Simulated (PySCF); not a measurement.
# C2H11FOSi3 (SMILES CC[SiH2]O[SiH2][SiH2]F): what the fields show

The calculation's input:

```
{"job": {"kind": "uv", "xc": "CAM-B3LYP", "basis": "def2-SVPD", "nstates": 8, "ntriplets": 3}, "charge": 0, "multiplicity": 1}
C     -3.456029     0.146446    -0.317691
C     -2.010223    -0.070030     0.115765
Si    -0.764301     0.226179    -1.284805
O      0.751711     0.004352    -0.745838
Si     1.913149    -0.760466     0.096048
Si     3.807377     0.437668    -0.380990
F      5.021554    -0.343947     0.355696
H     -3.601023     1.165519    -0.669099
H     -3.718687    -0.528738    -1.128892
H     -4.143365    -0.028905     0.508422
H     -1.788488     0.595288     0.953527
H     -1.901639    -1.087422     0.499364
H     -0.967680    -0.720334    -2.382919
H     -0.751316     1.618462    -1.733389
H      1.904385    -2.165787    -0.337881
H      1.492603    -0.765644     1.506701
H      4.272847     0.495413    -1.768652
H      3.930369     1.788265     0.173457
```

Command:

```sh
OMP_NUM_THREADS=1 python probes_run.py task.json out
```

Geometry: GFN2-xTB.

The calculation used PySCF 2.14.0, CAM-B3LYP/def2-SVPD, SCF density, gas phase.

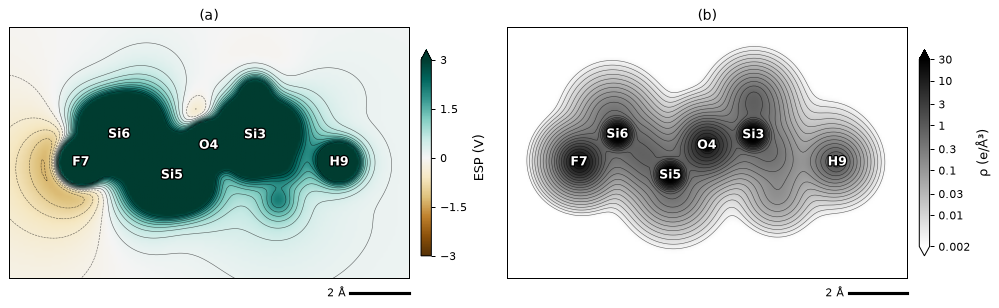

Figure 1. (a) molecular electrostatic potential; (b) total electron density on the plane of atoms O4, Si5 and Si6.

Q: Interpret the plot.

A: The section cuts through Si, O, F and H sites.
Si–F (1.62 Å): ρ at the midpoint is about 1 e/Å³.
Si–O (1.62 Å): ρ at the midpoint is about 1.1 e/Å³.
Si–Si (2.29 Å): ρ at the midpoint is about 0.74 e/Å³.
In this plane, outside the dense part of the molecule, the potential is most negative (−1.3 V) near F7.

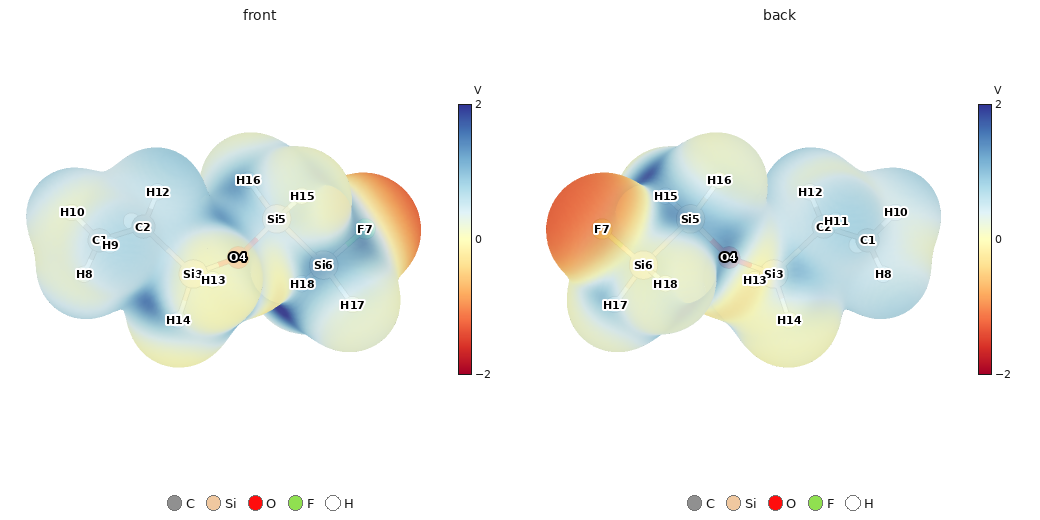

Figure 2. The electrostatic potential painted on the density surface at 0.002 e/bohr³, seen from the front and from behind; red is negative and blue positive.

Q: Describe the electrostatic potential map.

A: The most negative region (about −1.2 V) lies over F7, the most positive (about +1.8 V) over Si5 and Si6.

Cost: the TDDFT CAM-B3LYP/def2-SVPD run behind this (18 atoms in its input) took 2.5 min of wall time on one thread of Arm Neoverse N1, with a peak memory of 1.1 GiB. The host was shared, so the time is rough.
